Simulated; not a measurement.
Molecular dynamics, with input and output: GeCl$_{3}$F (part 1 of 2)

- system: GeCl$_{3}$F
- method: RKS PBE-D4/def2-SVP

One setting was made poor on purpose. It belongs to a series of runs on one base structure; here: dynamics from the start. Figures and captions count atoms from 1; the log counts them from 0 in places.

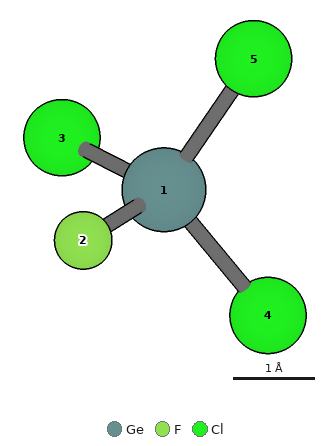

Fig. 1: The input geometry (ball-and-stick view, seen at a tilt; atoms are numbered from 1 in the order of the input). Sticks mark near contacts. Bond lengths as drawn: Cl–Ge 2.14 Å and F–Ge 1.74 Å.

## Key numbers

| quantity | value |
| --- | --- |
| outcome | finished |
| mean temperature over the second half | 399 K |
| trajectory | 150 steps, 150 fs |
| ensemble | nvt_nose_hoover |
| temperature in the input | 400.0 K |
| time step | 1.0 fs |
| potential energy (last step) | −96760.1713 eV |
| mean-field energy (last step) | −96759.9687 eV |
| largest force (length of the vector) (last step) | 1.082 eV/Å |
| hardware | 2 threads of Arm Neoverse V1, 24 GiB of memory available, shared host |
| wall time | 3.8 min (CPU time 7.4 min) |
| peak memory | 0.13 GiB |

## Notes

A deliberately poor setting: thermostat time. So short a trajectory is not equilibrated.

## The input
```yaml
crystal:
  periodic: [false, false, false]
  atoms:
    - { symbol: Ge, position_ang: [0.000485, 0.0, -0.060205] }
    - { symbol: F, position_ang: [0.000172, 0.0, 1.677631] }
    - { symbol: Cl, position_ang: [2.035187, 0.0, -0.718205] }
    - { symbol: Cl, position_ang: [-1.016772, 1.762018, -0.718561] }
    - { symbol: Cl, position_ang: [-1.016772, -1.762018, -0.718561] }
basis:
  gaussian: { orbitals: def2-SVP }
hamiltonian:
  xc: pbe
  dispersion: d4
md:
  timestep: 1.0
  n_steps: 150
  ensemble: nvt_nose_hoover
  temperature: 400.0
  initial_velocities: maxwell_boltzmann
  seed: 196115
  nose_hoover: { tau: 3.0, chain_length: 1 }
```

Run as:
```bash
dft run input.yaml --threads 2 --pin off --max-ram 3072MiB --backend cpu --events-out ev --progress --plain --runs-dir out
```

## Log
```
Engine: dft, aarch64-unknown-linux-gnu
Functional definition: PBE
  parameter kappa = 0.804
  parameter beta = 0.06672455060314922
  exchange = pbe_x(kappa = kappa, mu = beta*pi^2/3)
  correlation = pbe_c(beta = beta)
1084 factors; their error is unknown
mean field evaluation 1: about -96757.4508 eV, gradient 4.1e1 eV
mean field evaluation 2: about -96741.6098 eV, gradient 1.1e2 eV
mean field evaluation 4: about -96760.0281 eV, gradient 5.5e0 eV
mean field evaluation 8: about -96760.0092 eV, gradient 8.2e-2 eV
mean field evaluation 16: about -96760.0092 eV, gradient 4.9e-5 eV
mean field -96760.00918631 eV, -3555.8647513071 hartree, gradient 4.9e-5 eV, S^2 0.000000; 0 other end points of the search recorded, 0 dependent functions left out
the calculation of the forces begins
reference -96760.00921346 eV, -3555.8647523047 hartree; 46, 46 occupied and 54, 54 virtual orbitals, 1084 factors
md step     0: t =     0.00 fs  T =   400.0 K  F+E_penalty+E_count = -96760.21133986 eV  E_kin = 0.155112 eV  conserved = -96760.05622786 eV  (26 SCF iters)
these checks for a lower state are left out or cut short: starts, cluster_reference, orbital_swaps, neighbouring_geometries, increment
1084 factors; their error is unknown
mean field -96760.00858114 eV, -3555.8647290675 hartree, gradient 2.3e-5 eV, S^2 0.000000; 0 other end points of the search recorded, 0 dependent functions left out
the calculation of the forces begins
reference -96760.00860830 eV, -3555.8647300655 hartree; 46, 46 occupied and 54, 54 virtual orbitals, 1084 factors
md step     1: t =     1.00 fs  T =   398.2 K  F+E_penalty+E_count = -96760.21061381 eV  E_kin = 0.154408 eV  conserved = -96760.05622550 eV  (25 SCF iters)
[... from here on the SCF iterations and repeated set-up lines of each step are left out, up to the last step ...]
md step     2: t =     2.00 fs  T =   393.2 K  F+E_penalty+E_count = -96760.20847048 eV  E_kin = 0.152480 eV  conserved = -96760.05622056 eV  (25 SCF iters)
md step     3: t =     3.00 fs  T =   386.3 K  F+E_penalty+E_count = -96760.20497524 eV  E_kin = 0.149792 eV  conserved = -96760.05621368 eV  (25 SCF iters)
md step     4: t =     4.00 fs  T =   379.0 K  F+E_penalty+E_count = -96760.20021259 eV  E_kin = 0.146966 eV  conserved = -96760.05620478 eV  (25 SCF iters)
md step     5: t =     5.00 fs  T =   373.0 K  F+E_penalty+E_count = -96760.19427242 eV  E_kin = 0.144628 eV  conserved = -96760.05619414 eV  (25 SCF iters)
md step     6: t =     6.00 fs  T =   369.5 K  F+E_penalty+E_count = -96760.18723731 eV  E_kin = 0.143301 eV  conserved = -96760.05618176 eV  (25 SCF iters)
md step     7: t =     7.00 fs  T =   369.6 K  F+E_penalty+E_count = -96760.17917703 eV  E_kin = 0.143329 eV  conserved = -96760.05616792 eV  (25 SCF iters)
md step     8: t =     8.00 fs  T =   373.5 K  F+E_penalty+E_count = -96760.17014951 eV  E_kin = 0.144845 eV  conserved = -96760.05615267 eV  (25 SCF iters)
md step     9: t =     9.00 fs  T =   381.0 K  F+E_penalty+E_count = -96760.16020999 eV  E_kin = 0.147742 eV  conserved = -96760.05613623 eV  (26 SCF iters)
md step    10: t =    10.00 fs  T =   391.1 K  F+E_penalty+E_count = -96760.14942580 eV  E_kin = 0.151661 eV  conserved = -96760.05611874 eV  (26 SCF iters)
md step    11: t =    11.00 fs  T =   402.3 K  F+E_penalty+E_count = -96760.13789503 eV  E_kin = 0.155996 eV  conserved = -96760.05610047 eV  (26 SCF iters)
md step    12: t =    12.00 fs  T =   412.5 K  F+E_penalty+E_count = -96760.12576412 eV  E_kin = 0.159970 eV  conserved = -96760.05608173 eV  (25 SCF iters)
md step    13: t =    13.00 fs  T =   419.8 K  F+E_penalty+E_count = -96760.11323853 eV  E_kin = 0.162796 eV  conserved = -96760.05606290 eV  (25 SCF iters)
md step    14: t =    14.00 fs  T =   422.7 K  F+E_penalty+E_count = -96760.10058064 eV  E_kin = 0.163906 eV  conserved = -96760.05604454 eV  (26 SCF iters)
md step    15: t =    15.00 fs  T =   420.8 K  F+E_penalty+E_count = -96760.08809202 eV  E_kin = 0.163165 eV  conserved = -96760.05602738 eV  (25 SCF iters)
md step    16: t =    16.00 fs  T =   415.0 K  F+E_penalty+E_count = -96760.07608364 eV  E_kin = 0.160939 eV  conserved = -96760.05601187 eV  (26 SCF iters)
md step    17: t =    17.00 fs  T =   407.4 K  F+E_penalty+E_count = -96760.06484516 eV  E_kin = 0.157986 eV  conserved = -96760.05599890 eV  (26 SCF iters)
md step    18: t =    18.00 fs  T =   400.3 K  F+E_penalty+E_count = -96760.05461944 eV  E_kin = 0.155227 eV  conserved = -96760.05598826 eV  (25 SCF iters)
md step    19: t =    19.00 fs  T =   395.8 K  F+E_penalty+E_count = -96760.04559367 eV  E_kin = 0.153492 eV  conserved = -96760.05598053 eV  (25 SCF iters)
md step    20: t =    20.00 fs  T =   395.5 K  F+E_penalty+E_count = -96760.03789902 eV  E_kin = 0.153351 eV  conserved = -96760.05597597 eV  (27 SCF iters)
md step    21: t =    21.00 fs  T =   399.7 K  F+E_penalty+E_count = -96760.03161759 eV  E_kin = 0.154997 eV  conserved = -96760.05597447 eV  (26 SCF iters)
md step    22: t =    22.00 fs  T =   408.0 K  F+E_penalty+E_count = -96760.02678930 eV  E_kin = 0.158199 eV  conserved = -96760.05597605 eV  (26 SCF iters)
md step    23: t =    23.00 fs  T =   418.5 K  F+E_penalty+E_count = -96760.02341372 eV  E_kin = 0.162297 eV  conserved = -96760.05598052 eV  (26 SCF iters)
md step    24: t =    24.00 fs  T =   428.8 K  F+E_penalty+E_count = -96760.02144732 eV  E_kin = 0.166287 eV  conserved = -96760.05598765 eV  (26 SCF iters)
md step    25: t =    25.00 fs  T =   435.9 K  F+E_penalty+E_count = -96760.02079894 eV  E_kin = 0.169040 eV  conserved = -96760.05599681 eV  (26 SCF iters)
md step    26: t =    26.00 fs  T =   437.5 K  F+E_penalty+E_count = -96760.02133016 eV  E_kin = 0.169655 eV  conserved = -96760.05600755 eV  (26 SCF iters)
md step    27: t =    27.00 fs  T =   432.7 K  F+E_penalty+E_count = -96760.02286380 eV  E_kin = 0.167794 eV  conserved = -96760.05601957 eV  (26 SCF iters)
md step    28: t =    28.00 fs  T =   422.4 K  F+E_penalty+E_count = -96760.02520022 eV  E_kin = 0.163814 eV  conserved = -96760.05603182 eV  (26 SCF iters)
md step    29: t =    29.00 fs  T =   409.0 K  F+E_penalty+E_count = -96760.02813953 eV  E_kin = 0.158620 eV  conserved = -96760.05604413 eV  (25 SCF iters)
md step    30: t =    30.00 fs  T =   395.4 K  F+E_penalty+E_count = -96760.03149753 eV  E_kin = 0.153324 eV  conserved = -96760.05605613 eV  (25 SCF iters)
md step    31: t =    31.00 fs  T =   384.0 K  F+E_penalty+E_count = -96760.03511460 eV  E_kin = 0.148926 eV  conserved = -96760.05606770 eV  (26 SCF iters)
md step    32: t =    32.00 fs  T =   376.8 K  F+E_penalty+E_count = -96760.03885493 eV  E_kin = 0.146120 eV  conserved = -96760.05607867 eV  (25 SCF iters)
md step    33: t =    33.00 fs  T =   374.6 K  F+E_penalty+E_count = -96760.04259945 eV  E_kin = 0.145244 eV  conserved = -96760.05608864 eV  (26 SCF iters)
md step    34: t =    34.00 fs  T =   377.2 K  F+E_penalty+E_count = -96760.04623793 eV  E_kin = 0.146287 eV  conserved = -96760.05609836 eV  (25 SCF iters)
md step    35: t =    35.00 fs  T =   384.0 K  F+E_penalty+E_count = -96760.04965770 eV  E_kin = 0.148917 eV  conserved = -96760.05610701 eV  (25 SCF iters)
md step    36: t =    36.00 fs  T =   393.3 K  F+E_penalty+E_count = -96760.05274132 eV  E_kin = 0.152517 eV  conserved = -96760.05611483 eV  (26 SCF iters)
md step    37: t =    37.00 fs  T =   402.9 K  F+E_penalty+E_count = -96760.05536569 eV  E_kin = 0.156244 eV  conserved = -96760.05612161 eV  (26 SCF iters)
md step    38: t =    38.00 fs  T =   410.5 K  F+E_penalty+E_count = -96760.05740967 eV  E_kin = 0.159180 eV  conserved = -96760.05612742 eV  (25 SCF iters)
md step    39: t =    39.00 fs  T =   414.0 K  F+E_penalty+E_count = -96760.05876537 eV  E_kin = 0.160546 eV  conserved = -96760.05613208 eV  (26 SCF iters)
md step    40: t =    40.00 fs  T =   412.5 K  F+E_penalty+E_count = -96760.05935103 eV  E_kin = 0.159942 eV  conserved = -96760.05613560 eV  (25 SCF iters)
md step    41: t =    41.00 fs  T =   406.1 K  F+E_penalty+E_count = -96760.05911878 eV  E_kin = 0.157479 eV  conserved = -96760.05613801 eV  (25 SCF iters)
md step    42: t =    42.00 fs  T =   396.4 K  F+E_penalty+E_count = -96760.05805395 eV  E_kin = 0.153732 eV  conserved = -96760.05613929 eV  (25 SCF iters)
md step    43: t =    43.00 fs  T =   385.6 K  F+E_penalty+E_count = -96760.05616582 eV  E_kin = 0.149545 eV  conserved = -96760.05613945 eV  (26 SCF iters)
md step    44: t =    44.00 fs  T =   376.0 K  F+E_penalty+E_count = -96760.05347314 eV  E_kin = 0.145791 eV  conserved = -96760.05613853 eV  (25 SCF iters)
md step    45: t =    45.00 fs  T =   369.2 K  F+E_penalty+E_count = -96760.04998925 eV  E_kin = 0.143182 eV  conserved = -96760.05613656 eV  (26 SCF iters)
md step    46: t =    46.00 fs  T =   366.7 K  F+E_penalty+E_count = -96760.04571091 eV  E_kin = 0.142183 eV  conserved = -96760.05613347 eV  (26 SCF iters)
md step    47: t =    47.00 fs  T =   368.7 K  F+E_penalty+E_count = -96760.04061294 eV  E_kin = 0.142978 eV  conserved = -96760.05612924 eV  (26 SCF iters)
md step    48: t =    48.00 fs  T =   375.1 K  F+E_penalty+E_count = -96760.03464909 eV  E_kin = 0.145459 eV  conserved = -96760.05612375 eV  (26 SCF iters)
md step    49: t =    49.00 fs  T =   384.8 K  F+E_penalty+E_count = -96760.02775986 eV  E_kin = 0.149219 eV  conserved = -96760.05611694 eV  (26 SCF iters)
md step    50: t =    50.00 fs  T =   396.0 K  F+E_penalty+E_count = -96760.01988613 eV  E_kin = 0.153566 eV  conserved = -96760.05610821 eV  (25 SCF iters)
md step    51: t =    51.00 fs  T =   406.4 K  F+E_penalty+E_count = -96760.01099051 eV  E_kin = 0.157590 eV  conserved = -96760.05609818 eV  (26 SCF iters)
md step    52: t =    52.00 fs  T =   413.5 K  F+E_penalty+E_count = -96760.00107637 eV  E_kin = 0.160348 eV  conserved = -96760.05608640 eV  (26 SCF iters)
md step    53: t =    53.00 fs  T =   415.5 K  F+E_penalty+E_count = -96759.99020596 eV  E_kin = 0.161132 eV  conserved = -96760.05607267 eV  (26 SCF iters)
md step    54: t =    54.00 fs  T =   411.9 K  F+E_penalty+E_count = -96759.97850583 eV  E_kin = 0.159726 eV  conserved = -96760.05605722 eV  (25 SCF iters)
md step    55: t =    55.00 fs  T =   403.6 K  F+E_penalty+E_count = -96759.96615593 eV  E_kin = 0.156509 eV  conserved = -96760.05603950 eV  (25 SCF iters)
md step    56: t =    56.00 fs  T =   392.9 K  F+E_penalty+E_count = -96759.95336969 eV  E_kin = 0.152342 eV  conserved = -96760.05601993 eV  (26 SCF iters)
md step    57: t =    57.00 fs  T =   382.5 K  F+E_penalty+E_count = -96759.94036801 eV  E_kin = 0.148314 eV  conserved = -96760.05599854 eV  (26 SCF iters)
md step    58: t =    58.00 fs  T =   375.1 K  F+E_penalty+E_count = -96759.92736289 eV  E_kin = 0.145473 eV  conserved = -96760.05597604 eV  (26 SCF iters)
md step    59: t =    59.00 fs  T =   373.0 K  F+E_penalty+E_count = -96759.91455177 eV  E_kin = 0.144655 eV  conserved = -96760.05595255 eV  (26 SCF iters)
md step    60: t =    60.00 fs  T =   377.5 K  F+E_penalty+E_count = -96759.90212751 eV  E_kin = 0.146385 eV  conserved = -96760.05592826 eV  (26 SCF iters)
md step    61: t =    61.00 fs  T =   388.9 K  F+E_penalty+E_count = -96759.89029853 eV  E_kin = 0.150809 eV  conserved = -96760.05590405 eV  (26 SCF iters)
md step    62: t =    62.00 fs  T =   406.4 K  F+E_penalty+E_count = -96759.87931091 eV  E_kin = 0.157581 eV  conserved = -96760.05588031 eV  (27 SCF iters)
md step    63: t =    63.00 fs  T =   427.4 K  F+E_penalty+E_count = -96759.86946715 eV  E_kin = 0.165744 eV  conserved = -96760.05585779 eV  (25 SCF iters)
md step    64: t =    64.00 fs  T =   448.0 K  F+E_penalty+E_count = -96759.86112756 eV  E_kin = 0.173710 eV  conserved = -96760.05583781 eV  (26 SCF iters)
md step    65: t =    65.00 fs  T =   463.0 K  F+E_penalty+E_count = -96759.85468274 eV  E_kin = 0.179545 eV  conserved = -96760.05582145 eV  (26 SCF iters)
md step    66: t =    66.00 fs  T =   468.4 K  F+E_penalty+E_count = -96759.85049736 eV  E_kin = 0.181637 eV  conserved = -96760.05581026 eV  (26 SCF iters)
md step    67: t =    67.00 fs  T =   462.7 K  F+E_penalty+E_count = -96759.84883794 eV  E_kin = 0.179440 eV  conserved = -96760.05580518 eV  (25 SCF iters)
md step    68: t =    68.00 fs  T =   448.1 K  F+E_penalty+E_count = -96759.84981789 eV  E_kin = 0.173768 eV  conserved = -96760.05580694 eV  (25 SCF iters)
md step    69: t =    69.00 fs  T =   429.0 K  F+E_penalty+E_count = -96759.85338340 eV  E_kin = 0.166377 eV  conserved = -96760.05581542 eV  (25 SCF iters)
md step    70: t =    70.00 fs  T =   410.5 K  F+E_penalty+E_count = -96759.85934279 eV  E_kin = 0.159186 eV  conserved = -96760.05583019 eV  (25 SCF iters)
md step    71: t =    71.00 fs  T =   396.2 K  F+E_penalty+E_count = -96759.86741571 eV  E_kin = 0.153651 eV  conserved = -96760.05585039 eV  (26 SCF iters)
md step    72: t =    72.00 fs  T =   388.2 K  F+E_penalty+E_count = -96759.87727712 eV  E_kin = 0.150532 eV  conserved = -96760.05587500 eV  (26 SCF iters)
md step    73: t =    73.00 fs  T =   386.6 K  F+E_penalty+E_count = -96759.88858200 eV  E_kin = 0.149933 eV  conserved = -96760.05590293 eV  (25 SCF iters)
md step    74: t =    74.00 fs  T =   390.5 K  F+E_penalty+E_count = -96759.90097158 eV  E_kin = 0.151442 eV  conserved = -96760.05593310 eV  (25 SCF iters)
md step    75: t =    75.00 fs  T =   397.8 K  F+E_penalty+E_count = -96759.91407014 eV  E_kin = 0.154263 eV  conserved = -96760.05596422 eV  (25 SCF iters)
md step    76: t =    76.00 fs  T =   405.8 K  F+E_penalty+E_count = -96759.92748487 eV  E_kin = 0.157367 eV  conserved = -96760.05599534 eV  (25 SCF iters)
md step    77: t =    77.00 fs  T =   411.8 K  F+E_penalty+E_count = -96759.94081604 eV  E_kin = 0.159698 eV  conserved = -96760.05602534 eV  (25 SCF iters)
md step    78: t =    78.00 fs  T =   413.7 K  F+E_penalty+E_count = -96759.95368231 eV  E_kin = 0.160431 eV  conserved = -96760.05605337 eV  (25 SCF iters)
md step    79: t =    79.00 fs  T =   410.6 K  F+E_penalty+E_count = -96759.96575336 eV  E_kin = 0.159211 eV  conserved = -96760.05607834 eV  (25 SCF iters)
md step    80: t =    80.00 fs  T =   402.9 K  F+E_penalty+E_count = -96759.97678029 eV  E_kin = 0.156238 eV  conserved = -96760.05609981 eV  (26 SCF iters)
md step    81: t =    81.00 fs  T =   392.4 K  F+E_penalty+E_count = -96759.98660954 eV  E_kin = 0.152165 eV  conserved = -96760.05611780 eV  (25 SCF iters)
md step    82: t =    82.00 fs  T =   381.3 K  F+E_penalty+E_count = -96759.99517671 eV  E_kin = 0.147859 eV  conserved = -96760.05613225 eV  (26 SCF iters)
md step    83: t =    83.00 fs  T =   371.8 K  F+E_penalty+E_count = -96760.00248543 eV  E_kin = 0.144158 eV  conserved = -96760.05614329 eV  (26 SCF iters)
md step    84: t =    84.00 fs  T =   365.4 K  F+E_penalty+E_count = -96760.00857911 eV  E_kin = 0.141706 eV  conserved = -96760.05615085 eV  (27 SCF iters)
md step    85: t =    85.00 fs  T =   363.3 K  F+E_penalty+E_count = -96760.01351615 eV  E_kin = 0.140891 eV  conserved = -96760.05615574 eV  (25 SCF iters)
md step    86: t =    86.00 fs  T =   365.7 K  F+E_penalty+E_count = -96760.01734948 eV  E_kin = 0.141828 eV  conserved = -96760.05615790 eV  (25 SCF iters)
md step    87: t =    87.00 fs  T =   372.3 K  F+E_penalty+E_count = -96760.02011796 eV  E_kin = 0.144368 eV  conserved = -96760.05615747 eV  (25 SCF iters)
md step    88: t =    88.00 fs  T =   381.9 K  F+E_penalty+E_count = -96760.02184552 eV  E_kin = 0.148100 eV  conserved = -96760.05615491 eV  (25 SCF iters)
md step    89: t =    89.00 fs  T =   392.9 K  F+E_penalty+E_count = -96760.02254729 eV  E_kin = 0.152370 eV  conserved = -96760.05615000 eV  (25 SCF iters)
md step    90: t =    90.00 fs  T =   403.2 K  F+E_penalty+E_count = -96760.02224392 eV  E_kin = 0.156355 eV  conserved = -96760.05614331 eV  (26 SCF iters)
md step    91: t =    91.00 fs  T =   410.6 K  F+E_penalty+E_count = -96760.02097543 eV  E_kin = 0.159222 eV  conserved = -96760.05613476 eV  (26 SCF iters)
md step    92: t =    92.00 fs  T =   413.5 K  F+E_penalty+E_count = -96760.01881521 eV  E_kin = 0.160353 eV  conserved = -96760.05612499 eV  (26 SCF iters)
md step    93: t =    93.00 fs  T =   411.4 K  F+E_penalty+E_count = -96760.01587360 eV  E_kin = 0.159551 eV  conserved = -96760.05611440 eV  (26 SCF iters)
md step    94: t =    94.00 fs  T =   405.2 K  F+E_penalty+E_count = -96760.01229196 eV  E_kin = 0.157117 eV  conserved = -96760.05610354 eV  (26 SCF iters)
md step    95: t =    95.00 fs  T =   396.5 K  F+E_penalty+E_count = -96760.00822723 eV  E_kin = 0.153753 eV  conserved = -96760.05609277 eV  (26 SCF iters)
md step    96: t =    96.00 fs  T =   387.7 K  F+E_penalty+E_count = -96760.00383363 eV  E_kin = 0.150342 eV  conserved = -96760.05608242 eV  (26 SCF iters)
md step    97: t =    97.00 fs  T =   380.9 K  F+E_penalty+E_count = -96759.99924718 eV  E_kin = 0.147720 eV  conserved = -96760.05607278 eV  (26 SCF iters)
md step    98: t =    98.00 fs  T =   377.8 K  F+E_penalty+E_count = -96759.99457690 eV  E_kin = 0.146520 eV  conserved = -96760.05606394 eV  (26 SCF iters)
md step    99: t =    99.00 fs  T =   379.3 K  F+E_penalty+E_count = -96759.98990345 eV  E_kin = 0.147083 eV  conserved = -96760.05605597 eV  (26 SCF iters)
md step   100: t =   100.00 fs  T =   385.3 K  F+E_penalty+E_count = -96759.98528313 eV  E_kin = 0.149423 eV  conserved = -96760.05604894 eV  (26 SCF iters)
md step   101: t =   101.00 fs  T =   395.1 K  F+E_penalty+E_count = -96759.98075493 eV  E_kin = 0.153203 eV  conserved = -96760.05604278 eV  (26 SCF iters)
md step   102: t =   102.00 fs  T =   406.8 K  F+E_penalty+E_count = -96759.97634938 eV  E_kin = 0.157744 eV  conserved = -96760.05603770 eV  (25 SCF iters)
md step   103: t =   103.00 fs  T =   418.0 K  F+E_penalty+E_count = -96759.97209584 eV  E_kin = 0.162092 eV  conserved = -96760.05603302 eV  (26 SCF iters)
md step   104: t =   104.00 fs  T =   426.1 K  F+E_penalty+E_count = -96759.96803093 eV  E_kin = 0.165216 eV  conserved = -96760.05602899 eV  (26 SCF iters)
md step   105: t =   105.00 fs  T =   428.9 K  F+E_penalty+E_count = -96759.96420103 eV  E_kin = 0.166306 eV  conserved = -96760.05602555 eV  (27 SCF iters)
md step   106: t =   106.00 fs  T =   425.7 K  F+E_penalty+E_count = -96759.96066182 eV  E_kin = 0.165069 eV  conserved = -96760.05602234 eV  (26 SCF iters)
md step   107: t =   107.00 fs  T =   417.4 K  F+E_penalty+E_count = -96759.95747451 eV  E_kin = 0.161854 eV  conserved = -96760.05601944 eV  (26 SCF iters)
md step   108: t =   108.00 fs  T =   406.2 K  F+E_penalty+E_count = -96759.95469888 eV  E_kin = 0.157525 eV  conserved = -96760.05601675 eV  (26 SCF iters)
md step   109: t =   109.00 fs  T =   395.0 K  F+E_penalty+E_count = -96759.95238792 eV  E_kin = 0.153159 eV  conserved = -96760.05601423 eV  (26 SCF iters)
md step   110: t =   110.00 fs  T =   386.2 K  F+E_penalty+E_count = -96759.95058518 eV  E_kin = 0.149754 eV  conserved = -96760.05601190 eV  (26 SCF iters)
md step   111: t =   111.00 fs  T =   381.7 K  F+E_penalty+E_count = -96759.94932527 eV  E_kin = 0.148026 eV  conserved = -96760.05600980 eV  (26 SCF iters)
```
